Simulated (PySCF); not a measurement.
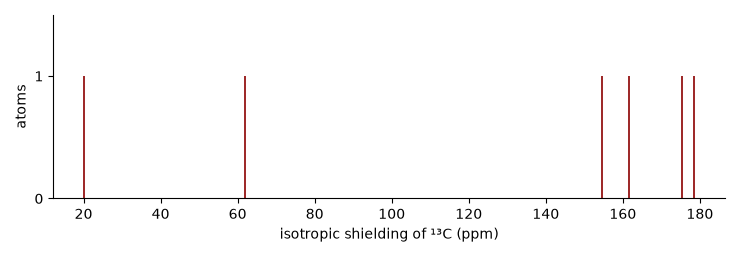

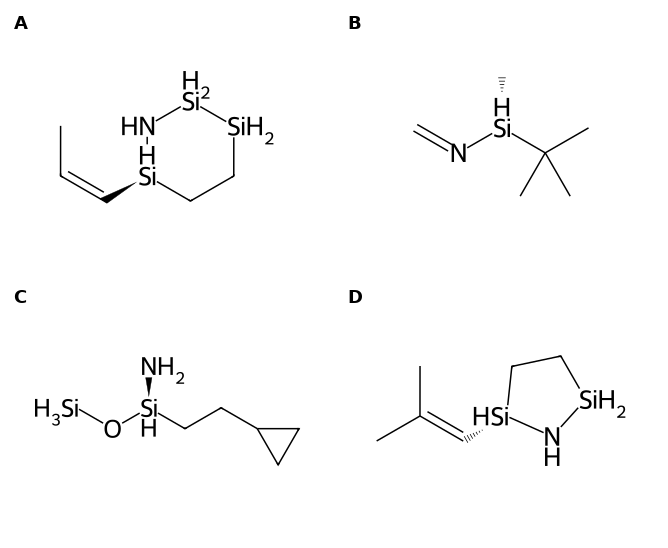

The sticks are computed shieldings of one of the molecules, for one fixed geometry (GFN2-xTB) with near-equal lines merged to their mean. Low shielding means a high chemical shift. Method: GIAO PBE0/pcSseg-1 NMR shielding, non-relativistic, gas phase (PySCF 2.14.0).

Question: Which molecule gives this pattern?

Answer: D, `CC(C)=C[Si@@H]1CC[SiH2]N1`. Its 6 C atoms give lines at 20.0, 61.9, 154.5, 161.6, 175.3, 178.6 ppm.

The geometry is semi-empirical. Around Si such bond lengths and angles can be off by a tenth of an ångström or more and by several degrees, and values that hang on the shape move with them.

Timing: 4 timed runs behind this (PBE0/pcSseg-1 NMR shielding; inputs of 23 to 24 atoms) took 45 to 67 s of wall time each, on one thread of Arm Neoverse V2. The hosts were shared with other jobs, which can slow a run.
